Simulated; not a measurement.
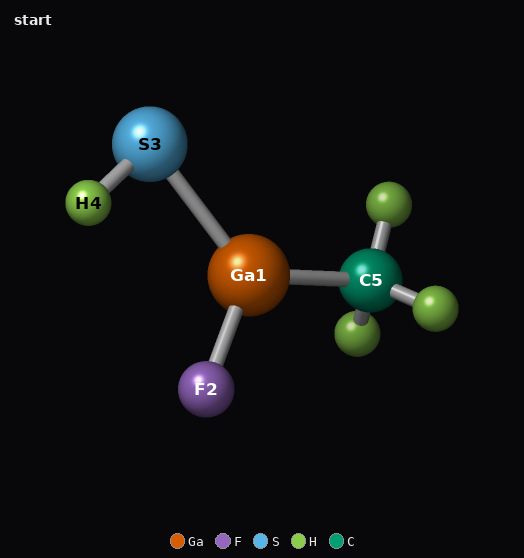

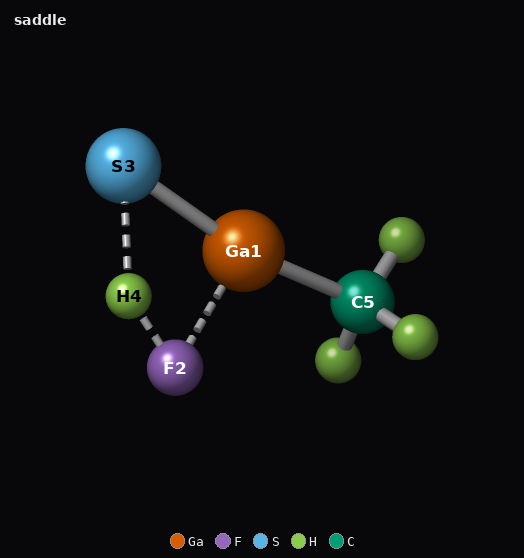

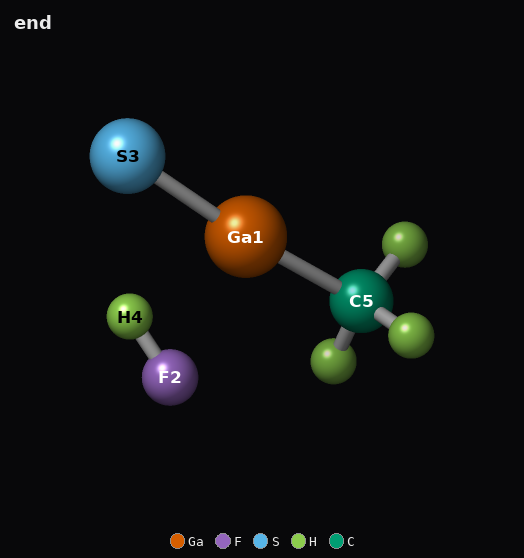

A saddle point and the two end points reached downhill from it. Broken sticks mark bonds that form or break. The species is neutral and a spin singlet. Geometries: PBE0-D4/def2-TZVP; all other levels are single points on them, and energies count from the start as drawn. Program: an electronic-structure code. In CBS estimates cores are frozen, and CCSD(T) − MP2 is taken in the smaller basis.

> Which bonds form and which break from start to end?

Formed: F2–H4; broken: Ga1–F2, S3–H4. At the saddle point F2···H4 is 1.12 Å, Ga1···F2 is 2.06 Å, S3···H4 is 1.74 Å.

Give the electronic barrier and the reaction energy from start to end in kcal/mol (no zero-point energy) with CCSD(T)/CBS (MP2 limit from def2-TZVPP and def2-QZVPP plus CCSD(T) − MP2); RHF-MP2 (frozen core)/def2-QZVPP; r2SCAN0-D4/def2-TZVPP; B97M-V/def2-TZVPP.

```
                                                                    level  barrier  reaction energy
CCSD(T)/CBS (MP2 limit from def2-TZVPP and def2-QZVPP plus CCSD(T) − MP2)     31.7            +28.2
                                         RHF-MP2 (frozen core)/def2-QZVPP     30.7            +27.9
                                                    r2SCAN0-D4/def2-TZVPP     31.2            +29.3
                                                        B97M-V/def2-TZVPP     31.4            +28.5
```

Wall times with 8 atoms in the input, where recorded: r2SCAN0-D4/def2-TZVPP (3 runs), 3.5 to 4.8 s each; B97M-V/def2-TZVPP (3 runs), 5.5 to 7.5 s each; MP2/def2-QZVPP (3 runs), 15 to 20 s each. They ran on 4 threads (processor not recorded). The times give a sense of scale, and aren't a controlled comparison. The program was a development build.
